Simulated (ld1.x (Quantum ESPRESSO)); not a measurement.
# Tb: generating and testing a TM potential

Aim: build the potential from the settings below, then test how well it stands in for the atom: other configurations, scattering, ghost states and the plane-wave cutoff that it needs.

Method: ld1.x (Quantum ESPRESSO) 7.5, PBEsol, scalar-relativistic.

## 1. Starting point

Typed settings, in words:

```
element                        : terbium (Tb, Z = 65)
type                           : norm-conserving Troullier–Martins (Kleinman–Bylander form)
frozen core                    : [Kr] 4d10
valence charge                 : 19
reference configuration        : 4f8 5s2 5p6 5d1 6s2 6p0
partial waves                  : 5s (bound): rc 2.20 bohr; 5p (bound): rc 2.95 bohr; 4f (bound): rc 1.50 bohr; 5d (bound): rc 1.95 bohr
occupied shells without a wave : 6s
local potential                : the d channel
core correction                : not asked for
```

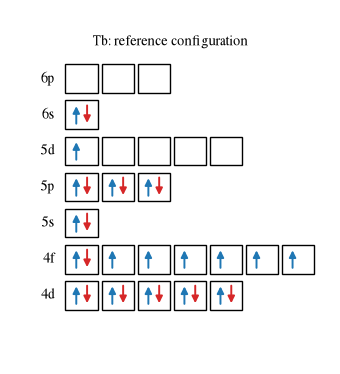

The outer shells as boxes. The arrows follow Hund's rule for the drawing; the calculation itself is spin-unpolarised.

An earlier all-electron run gives the scale for the radii.

All-electron outer shells of the reference configuration (PBEsol, scalar-relativistic, ld1.x):

```tsv
shell	level (eV)	outermost node (bohr)	outermost maximum (bohr)
4p	-287.26	0.28	0.53
4d	-153.75	0.26	0.55
5s	-51.30	0.64	1.18
5p	-27.90	0.69	1.33
4f	-9.00	–	0.55
6s	-4.22	1.57	3.32
5d	-2.44	0.77	1.94
6p	-1.31	1.89	4.48
```

## 2. Generating the potential

Tb.in

```
 &input
   title='Tb', zed=65., rel=1, dft='PBESOL', iswitch=3,
   config='[Xe] 4f8 5d1 6s2 6p0',
   nld=4, rlderiv=3.20, eminld=-6.0, emaxld=5.0, deld=0.02
 /
 &inputp
   pseudotype=2, tm=.true., lloc=2,
   nlcc=.false.,
   file_pseudopw='Tb.UPF', file_wfcaegen='ae.wfc', file_wfcncgen='nc.wfc', file_beta='beta', file_chi='chi'
 /
4
5S  1  0   2.00   0.00  2.20  2.20  0.0
5P  2  1   6.00   0.00  2.95  2.95  0.0
4F  4  3   8.00   0.00  1.50  1.50  0.0
5D  3  2   1.00   0.00  1.95  1.95  0.0
 &test
   configts(1)='4f8 5s2 5p6 5d1 6s2 6p0'
 /
```

Command:

```console
ld1.x < Tb.in > Tb.out
```

What the program wrote to Tb.out (without the banner and most projector matrices):

```text
     Program LD1 v.7.5
     --------------------------- All-electron run ----------------------------

     Tb
     scalar relativistic calculation

     atomic number is 65.00
     dft =PBESOL   lsd =0 sic =0 latt =0  beta=0.20 tr2=1.0E-14
     Exchange-correlation= PBESOL
                           (   1   4  10   8   0   0   0)
     mesh =1263 r(mesh) =  99.54529 a.u. xmin = -7.00 dx = 0.01250
     1 Ry =  13.60569312 eV, c = 137.03599908

     n l     nl                  e(Ry)          e(Ha)          e(eV)
     1 0     1S 1( 2.00)     -3810.7064     -1905.3532    -51847.3021
     2 0     2S 1( 2.00)      -632.1449      -316.0725     -8600.7702
     2 1     2P 1( 6.00)      -561.8107      -280.9053     -7643.8234
     3 0     3S 1( 2.00)      -140.6434       -70.3217     -1913.5508
     3 1     3P 1( 6.00)      -118.9577       -59.4789     -1618.5021
     4 0     4S 1( 2.00)       -28.2628       -14.1314      -384.5357
     4 1     4P 1( 6.00)       -21.1129       -10.5564      -287.2554
     3 2     3D 1(10.00)       -90.6944       -45.3472     -1233.9603
     5 0     5S 1( 2.00)        -3.7705        -1.8852       -51.2996
     5 1     5P 1( 6.00)        -2.0507        -1.0254       -27.9012
     4 2     4D 1(10.00)       -11.3007        -5.6504      -153.7542
     4 3     4F 1( 8.00)        -0.6618        -0.3309        -9.0044
     5 2     5D 1( 1.00)        -0.1797        -0.0899        -2.4455
     6 0     6S 1( 2.00)        -0.3099        -0.1549        -4.2161
     6 1     6P 1( 0.00)        -0.0965        -0.0482        -1.3126

     final scf error:  8.0E-15 reached in  31 iterations

     Etot =  -23409.727137 Ry,  -11704.863568 Ha, -318505.563513 eV

     Ekin =   25196.544806 Ry,   12598.272403 Ha,  342816.456387 eV
     Encl =  -57191.309448 Ry,  -28595.654724 Ha, -778127.405647 eV
     Eh   =    9088.163451 Ry,    4544.081726 Ha,  123650.762967 eV
     Exc  =    -503.125946 Ry,    -251.562973 Ha,   -6845.377220 eV

     normalization and overlap integrals

     s(1S/1S) =  1.000000  <r> =   0.0215  <r2> =    0.0006  r(max) =   0.0136
     s(2S/2S) =  1.000000  <r> =   0.0915  <r2> =    0.0099  r(max) =   0.0772
     s(2P/2P) =  1.000000  <r> =   0.0809  <r2> =    0.0080  r(max) =   0.0632
     s(3S/3S) =  1.000000  <r> =   0.2395  <r2> =    0.0655  r(max) =   0.2205
     s(3P/3P) =  1.000000  <r> =   0.2382  <r2> =    0.0657  r(max) =   0.2150
     s(4S/4S) =  1.000000  <r> =   0.5410  <r2> =    0.3303  r(max) =   0.5031
     s(4P/4P) =  1.000000  <r> =   0.5728  <r2> =    0.3732  r(max) =   0.5289
     s(3D/3D) =  1.000000  <r> =   0.2166  <r2> =    0.0551  r(max) =   0.1761
     s(5S/5S) =  1.000000  <r> =   1.3064  <r2> =    1.9206  r(max) =   1.1772
     s(5P/5P) =  1.000000  <r> =   1.5342  <r2> =    2.6775  r(max) =   1.3339
     s(4D/4D) =  1.000000  <r> =   0.6216  <r2> =    0.4482  r(max) =   0.5491
     s(4F/4F) =  1.000000  <r> =   0.8408  <r2> =    0.9338  r(max) =   0.5491
     s(5D/5D) =  1.000000  <r> =   2.8381  <r2> =   10.0238  r(max) =   1.9408
     s(6S/6S) =  1.000000  <r> =   3.9196  <r2> =   17.4610  r(max) =   3.3222
     s(6P/6P) =  1.000000  <r> =   5.5371  <r2> =   35.4839  r(max) =   4.4844

     ------------------------ End of All-electron run ------------------------

     --------------------- Generating NC pseudopotential ---------------------

      Generating local pot.: lloc=2, matching radius rcloc =   1.9500

      Wfc   5S  rcut= 2.227  Using Troullier-Martins method

      Wfc   5P  rcut= 2.932  Using Troullier-Martins method

      Wfc   4F  rcut= 1.493  Using Troullier-Martins method

     ------------------- End of pseudopotential generation -------------------

     [... the all-electron block is printed once more ...]


     Computing logarithmic derivative in   3.22000

       Warning: n=2, l=1 expected 0 nodes, found 1
       Setting wfc to zero for this iteration
       (This warning will only be printed once per wavefunction)

     Message from routine run_pseudo:
     Warning: convergence not achieved
     Computing logarithmic derivative in   3.22000
     Computing the partial wave expansion
     R is outside the sphere for l=    0 j= 0.00
     R is outside the sphere for l=    1 j= 0.00
       no projector for channel:   2
     R is outside the sphere for l=    3 j= 0.00

     ---------------------- Testing the pseudopotential ----------------------

     Tb
     scalar relativistic calculation

     atomic number is 65.00   valence charge is 19.00
     dft =PBESOL   lsd =0 sic =0 latt =0  beta=0.20 tr2=1.0E-14
     mesh =1263 r(mesh) =  99.54529 xmin = -7.00 dx = 0.01250

     n l     nl             e AE (Ry)        e PS (Ry)    De AE-PS (Ry)
     4 3     4F   1( 8.00)       -0.66181       -0.66181        0.00000
     1 0     5S   1( 2.00)       -3.77045       -3.77045       -0.00000
     2 1     5P   1( 6.00)       -2.05070       -2.05070       -0.00000
     3 2     5D   1( 1.00)       -0.17974       -0.17974       -0.00000
     2 0     6S   1( 2.00)       -0.30987       -0.28508       -0.02479  !
     3 1     6P   1( 0.00)       -0.09648       -0.10463        0.00815  !

     eps = 8.2E-13  iter =201

     Etot =  -23409.727137 Ry,  -11704.863568 Ha, -318505.563513 eV
     Etotps =  -250.213850 Ry,    -125.106925 Ha,   -3404.332862 eV

     Ekin =     238.407936 Ry,     119.203968 Ha,    3243.705210 eV
     Encl =    -522.825320 Ry,    -261.412660 Ha,   -7113.400867 eV
     Ehrt =     232.155005 Ry,     116.077502 Ha,    3158.629754 eV
     Ecxc =     -25.320917 Ry,     -12.660459 Ha,    -344.508627 eV
     Epseu=    -172.630553 Ry,     -86.315277 Ha,   -2348.758334 eV

     ---------------------- End of pseudopotential test ----------------------
```

Run time: 5.9 s. Hardware: 1 thread of Neoverse-N1, shared host. (Generation and the later configuration tests together.)

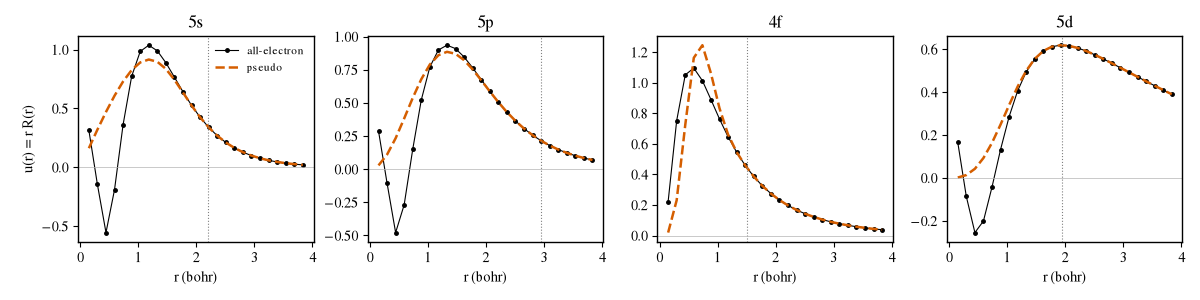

Bound waves of the atom and their pseudo partners (5s, 5p, 4f, 5d), with the matching radii dotted. The curves join 26 sampled radii, too few to resolve the innermost nodes.

## 3. Transferability test

Tb.test.in

```
 &input
   title='Tb', zed=65., rel=1, dft='PBESOL', iswitch=2,
   config='[Xe] 4f8 5d1 6s2 6p0'
 /
 &test
   file_pseudo='Tb.UPF', nconf=8,
   configts(1)='4f8 5s2 5p6 5d1 6s2 6p0',
   configts(2)='4f9 5s2 5p6 5d0 6s2 6p0',
   configts(3)='4f9 5s2 5p6 5d0 6s1 6p0',
   configts(4)='4f9 5s2 5p6 5d0 6s0 6p0',
   configts(5)='4f8 5s2 5p6 5d1 6s1 6p0',
   configts(6)='4f9 5s2 5p6 5d0 6s0 6p1',
   configts(7)='4f9 5s2 5p6 5d0.5 6s1.5 6p0',
   configts(8)='4f9 5s2 5p5 5d0 6s2 6p0'
 /
```

Command:

```console
ld1.x < Tb.test.in > Tb.test.out
```

Tb.test.out, the pseudopotential blocks, each with the warnings that came before it:

```text
     Warning: convergence not achieved
     Warning: n=2, l=1 expected 0 nodes, found 1
     ---------------------- Testing the pseudopotential ----------------------

     Tb
     scalar relativistic calculation

     atomic number is 65.00   valence charge is 19.00
     dft =PBESOL   lsd =0 sic =0 latt =0  beta=0.20 tr2=1.0E-14
     mesh =1263 r(mesh) =  99.54529 xmin = -7.00 dx = 0.01250

     n l     nl             e AE (Ry)        e PS (Ry)    De AE-PS (Ry)
     4 3     4F   1( 8.00)       -0.66181       -0.66181        0.00000
     1 0     5S   1( 2.00)       -3.77045       -3.77045       -0.00000
     2 1     5P   1( 6.00)       -2.05070       -2.05070       -0.00000
     3 2     5D   1( 1.00)       -0.17974       -0.17974       -0.00000
     2 0     6S   1( 2.00)       -0.30987       -0.28508       -0.02479  !
     3 1     6P   1( 0.00)       -0.09648       -0.10463        0.00815  !

     eps = 2.3E-12  iter =201

     Etot =  -23409.727137 Ry,  -11704.863568 Ha, -318505.563513 eV
     Etotps =  -250.213850 Ry,    -125.106925 Ha,   -3404.332862 eV

     Ekin =     238.407936 Ry,     119.203968 Ha,    3243.705210 eV
     Encl =    -522.825320 Ry,    -261.412660 Ha,   -7113.400866 eV
     Ehrt =     232.155005 Ry,     116.077502 Ha,    3158.629754 eV
     Ecxc =     -25.320917 Ry,     -12.660459 Ha,    -344.508627 eV
     Epseu=    -172.630553 Ry,     -86.315277 Ha,   -2348.758333 eV

     ---------------------- End of pseudopotential test ----------------------

     Warning: convergence not achieved
     ---------------------- Testing the pseudopotential ----------------------

     Tb
     [...]
     n l     nl             e AE (Ry)        e PS (Ry)    De AE-PS (Ry)
     4 3     4F   1( 9.00)       -0.22576       -0.22986        0.00410
     1 0     5S   1( 2.00)       -3.49275       -3.46252       -0.03023  !
     2 1     5P   1( 6.00)       -1.82673       -1.81790       -0.00883  !
     3 2     5D   1( 0.00)       -0.09690       -0.09846        0.00156
     2 0     6S   1( 2.00)       -0.27360       -0.25331       -0.02029  !
     3 1     6P   1( 0.00)       -0.08480       -0.08887        0.00407

     eps = 7.2E-12  iter =201

     Etot =  -23410.029872 Ry,  -11705.014936 Ha, -318509.682433 eV
     Etotps =  -250.516334 Ry,    -125.258167 Ha,   -3408.448357 eV
     dEtot_ae =      -0.302735 Ry
     dEtot_ps =      -0.302483 Ry,   Delta E=      -0.000252 Ry

     [...]
     ---------------------- End of pseudopotential test ----------------------

     ---------------------- Testing the pseudopotential ----------------------

     Tb
     [...]
     n l     nl             e AE (Ry)        e PS (Ry)    De AE-PS (Ry)
     4 3     4F   1( 9.00)       -0.69342       -0.68097       -0.01244  !
     1 0     5S   1( 2.00)       -3.96553       -3.91692       -0.04861  !
     2 1     5P   1( 6.00)       -2.29830       -2.27194       -0.02636  !
     3 2     5D   1( 0.00)       -0.51242       -0.50250       -0.00992  !
     2 0     6S   1( 1.00)       -0.64166       -0.60617       -0.03548  !
     3 1     6P   1( 0.00)       -0.39401       -0.39665        0.00264

     eps = 8.8E-15  iter =156

     Etot =  -23409.575763 Ry,  -11704.787881 Ha, -318503.503969 eV
     Etotps =  -250.089651 Ry,    -125.044826 Ha,   -3402.643047 eV
     dEtot_ae =       0.151374 Ry
     dEtot_ps =       0.124199 Ry,   Delta E=       0.027175 Ry

     [...]
     ---------------------- End of pseudopotential test ----------------------

     Warning: convergence not achieved
     ---------------------- Testing the pseudopotential ----------------------

     Tb
     [...]
     n l     nl             e AE (Ry)        e PS (Ry)    De AE-PS (Ry)
     4 3     4F   1( 9.00)       -1.23856       -1.20555       -0.03300  !
     1 0     5S   1( 2.00)       -4.51730       -4.44583       -0.07147  !
     2 1     5P   1( 6.00)       -2.84570       -2.79809       -0.04761  !
     3 2     5D   1( 0.00)       -0.99389       -0.96845       -0.02544  !
     2 0     6S   1( 0.00)       -1.04021       -0.98249       -0.05772  !
     3 1     6P   1( 0.00)       -0.72765       -0.72662       -0.00103

     eps = 2.4E-13  iter =201

     Etot =  -23408.736860 Ry,  -11704.368430 Ha, -318492.090118 eV
     Etotps =  -249.296109 Ry,    -124.648055 Ha,   -3391.846356 eV
     dEtot_ae =       0.990276 Ry
     dEtot_ps =       0.917741 Ry,   Delta E=       0.072535 Ry

     [...]
     ---------------------- End of pseudopotential test ----------------------

     ---------------------- Testing the pseudopotential ----------------------

     Tb
     [...]
     n l     nl             e AE (Ry)        e PS (Ry)    De AE-PS (Ry)
     4 3     4F   1( 8.00)       -1.13323       -1.11585       -0.01737  !
     1 0     5S   1( 2.00)       -4.24245       -4.22437       -0.01808  !
     2 1     5P   1( 6.00)       -2.52210       -2.50417       -0.01793  !
     3 2     5D   1( 1.00)       -0.61526       -0.60195       -0.01331  !
     2 0     6S   1( 1.00)       -0.69272       -0.65242       -0.04030  !
     3 1     6P   1( 0.00)       -0.42253       -0.43179        0.00926  !

     eps = 5.5E-15  iter = 69

     Etot =  -23409.229536 Ry,  -11704.614768 Ha, -318498.793315 eV
     Etotps =  -249.748311 Ry,    -124.874156 Ha,   -3397.998883 eV
     dEtot_ae =       0.497600 Ry
     dEtot_ps =       0.465539 Ry,   Delta E=       0.032061 Ry

     [...]
     ---------------------- End of pseudopotential test ----------------------

     Warning: convergence not achieved
     ---------------------- Testing the pseudopotential ----------------------

     Tb
     [...]
     n l     nl             e AE (Ry)        e PS (Ry)    De AE-PS (Ry)
     4 3     4F   1( 9.00)       -0.79037       -0.74919       -0.04118  !
     1 0     5S   1( 2.00)       -4.06642       -3.98839       -0.07803  !
     2 1     5P   1( 6.00)       -2.39696       -2.34311       -0.05385  !
     3 2     5D   1( 0.00)       -0.58444       -0.55604       -0.02840  !
     2 0     6S   1( 0.00)       -0.69377       -0.64458       -0.04919  !
     3 1     6P   1( 1.00)       -0.44694       -0.43749       -0.00945  !

     eps = 5.9E-12  iter =201

     Etot =  -23409.328699 Ry,  -11704.664349 Ha, -318500.142494 eV
     Etotps =  -249.881356 Ry,    -124.940678 Ha,   -3399.809045 eV
     dEtot_ae =       0.398438 Ry
     dEtot_ps =       0.332494 Ry,   Delta E=       0.065943 Ry

     [...]
     ---------------------- End of pseudopotential test ----------------------

     Warning: convergence not achieved
     ---------------------- Testing the pseudopotential ----------------------

     Tb
     [...]
     n l     nl             e AE (Ry)        e PS (Ry)    De AE-PS (Ry)
     4 3     4F   1( 9.00)       -0.19059       -0.18864       -0.00196
     1 0     5S   1( 2.00)       -3.45426       -3.41784       -0.03642  !
     2 1     5P   1( 6.00)       -1.79096       -1.77518       -0.01579  !
     3 2     5D   1( 0.50)       -0.07945       -0.07676       -0.00269
     2 0     6S   1( 1.50)       -0.26212       -0.24020       -0.02192  !
     3 1     6P   1( 0.00)       -0.08102       -0.08275        0.00173

     eps = 5.9E-13  iter =201

     Etot =  -23409.939965 Ry,  -11704.969982 Ha, -318508.459185 eV
     Etotps =  -250.436590 Ry,    -125.218295 Ha,   -3407.363397 eV
     dEtot_ae =      -0.212828 Ry
     dEtot_ps =      -0.222740 Ry,   Delta E=       0.009912 Ry

     [...]
     ---------------------- End of pseudopotential test ----------------------

     ---------------------- Testing the pseudopotential ----------------------

     Tb
     [...]
     n l     nl             e AE (Ry)        e PS (Ry)    De AE-PS (Ry)
     4 3     4F   1( 9.00)       -1.05695       -1.07103        0.01408  !
     1 0     5S   1( 2.00)       -4.31918       -4.28855       -0.03063  !
     2 1     5P   1( 5.00)       -2.61704       -2.60995       -0.00709  !
     3 2     5D   1( 0.00)       -0.70937       -0.71246        0.00309
     2 0     6S   1( 2.00)       -0.75837       -0.72076       -0.03761  !
     3 1     6P   1( 0.00)       -0.46882       -0.48439        0.01556  !

     eps = 7.5E-15  iter =119

     Etot =  -23407.820721 Ry,  -11703.910361 Ha, -318479.625413 eV
     Etotps =  -248.313333 Ry,    -124.156666 Ha,   -3378.475002 eV
     dEtot_ae =       1.906415 Ry
     dEtot_ps =       1.900518 Ry,   Delta E=       0.005898 Ry

     [...]
     ---------------------- End of pseudopotential test ----------------------
```

The tests as a table, with energies relative to 4f8 5s2 5p6 5d1 6s2 6p0. A star marks tests that logged a warning.

| valence configuration | charge | ΔE all-electron (eV) | error AE − PS (meV) |
| --- | --- | --- | --- |
| 4f9 5s2 5p6 5d0 6s2 6p0 * | 0 | -4.119 | -3.4 |
| 4f9 5s2 5p6 5d0 6s1 6p0 | +1 | 2.060 | +370 |
| 4f9 5s2 5p6 5d0 6s0 6p0 * | +2 | 13.473 | +987 |
| 4f8 5s2 5p6 5d1 6s1 6p0 | +1 | 6.770 | +436 |
| 4f9 5s2 5p6 5d0 6s0 6p1 * | +1 | 5.421 | +897 |
| 4f9 5s2 5p6 5d0.5 6s1.5 6p0 * | 0 | -2.896 | +135 |
| 4f9 5s2 5p5 5d0 6s2 6p0 | +1 | 25.938 | +80 |

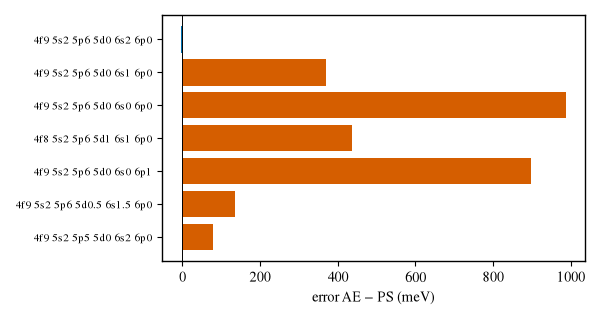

Error of the potential in each test configuration.

## 4. Logarithmic derivatives

Taken from the files of the generation run. The phase is arctan(r·u′/u) with u = r·R, unwrapped, with energies in Ry. A pole is an energy at which the radial function vanishes at the test radius. The pseudo phase is shifted by a multiple of π to meet the all-electron one at the reference energy. Levels narrower than the energy grid can be missing from the poles. The last column is the largest difference on the grid between −1 and +1 Ry.

```tsv
channel	radius (bohr)	reference (Ry)	poles AE	poles PS	window around the reference with phases within 0.05 rad (Ry)	largest difference near zero (rad)
s	3.22	-3.77	-3.75, 1.50	-3.75, 1.81	below -0.7	0.264
p	3.22	-2.05	-1.99, 2.62	-1.99, 2.14	below -0.2	0.377
d	3.22	-0.18	0.31, 4.65	0.31, 4.55	below 2.0	0.001
f	3.22	-0.66	-0.65, 2.77	-0.65, 3.01	below 0.9	0.025
```

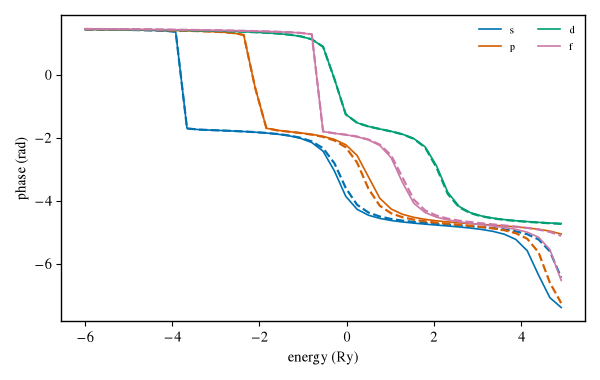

All-electron (solid) and pseudo (dashed) phases against energy.

## 5. Plane-wave convergence, by spherical Bessel functions

This step uses the generator's waves and projectors in a separate script. Basis: spherical Bessel functions vanishing at 20 bohr, q² up to the cutoff; potential fixed at the reference.

All-electron valence levels (Ry): 5s -3.7704, 6s -0.3099, 5p -2.0507, 6p -0.0965, 4f -0.6618, 5d -0.1797. The lowest levels of each channel (Ry) by cutoff; the last column sums, over occupied levels, occupation times the distance from the level at 400 Ry. A positive value at high cutoff is not a bound level.

| cutoff (Ry) | s #1 | s #2 | p #1 | p #2 | f #1 | d #1 | Σ f·Δε (mRy) |
| --- | --- | --- | --- | --- | --- | --- | --- |
| 8 | -3.7323 | -0.2759 | -1.9352 | -0.0873 | 0.0980 | -0.1209 | 6925.1 |
| 15 | -3.7590 | -0.2827 | -2.0495 | -0.1038 | 0.0980 | -0.1745 | 6118.6 |
| 25 | -3.7691 | -0.2847 | -2.0505 | -0.1046 | 0.0980 | -0.1796 | 6083.0 |
| 40 | -3.7704 | -0.2851 | -2.0507 | -0.1046 | 0.0980 | -0.1797 | 6078.7 |
| 55 | -3.7704 | -0.2851 | -2.0507 | -0.1046 | 0.0980 | -0.1797 | 6078.5 |
| 90 | -3.7704 | -0.2851 | -2.0507 | -0.1046 | 0.0979 | -0.1797 | 6077.5 |
| 120 | -3.7704 | -0.2851 | -2.0507 | -0.1046 | -0.4954 | -0.1797 | 1331.5 |
| 180 | -3.7704 | -0.2851 | -2.0507 | -0.1046 | -0.6602 | -0.1797 | 13.0 |
| 200 | -3.7704 | -0.2851 | -2.0507 | -0.1046 | -0.6613 | -0.1797 | 4.2 |
| 260 | -3.7704 | -0.2851 | -2.0507 | -0.1046 | -0.6615 | -0.1797 | 2.0 |
| 300 | -3.7704 | -0.2851 | -2.0507 | -0.1046 | -0.6617 | -0.1797 | 0.6 |
| 400 | -3.7704 | -0.2851 | -2.0507 | -0.1046 | -0.6618 | -0.1797 | 0.0 |

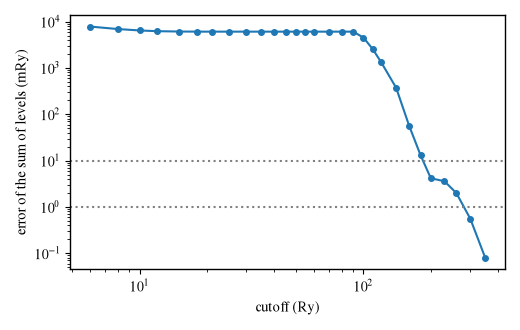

Occupation-weighted error of the valence levels against the cutoff; the dotted lines mark 10 and 1 mRy.

The sum stays within 10 mRy from 200 Ry and within 1 mRy from 300 Ry. The sum leaves out empty levels, which can need more. Ghost test: no level below the all-electron spectrum of its channel (s, p, f, d tested).

## 6. What came out

| quantity | value |
| --- | --- |
| cutoffs for 10 and 1 mRy, occupied levels | 200 Ry and 300 Ry |
| bound ghosts | none found |
| largest miss of a reference level | 337 meV (6s) |
| largest test error (AE − PS) | +987 meV, for 4f9 5s2 5p6 5d0 6s0 6p0 (one of 5 tests with a warning) |
| largest phase difference near zero energy, channels read | 0.377 rad |

In words: Already in the reference configuration the 6s level is off by 337 meV; it has no partial wave or projector of its own. By total energies transferability is poor: the largest error is 987 meV on 13.5 eV, for 4f9 5s2 5p6 5d0 6s0 6p0. It counts as very hard, with 200 Ry needed at the looser tolerance. The slowest occupied level is 4f: taken alone it needs 200 Ry to come within 1 mRy, against 35 Ry for 5s. It is free of bound ghosts as far as tested. Near zero energy the largest phase difference among the channels read is 0.38 rad, in the p channel.
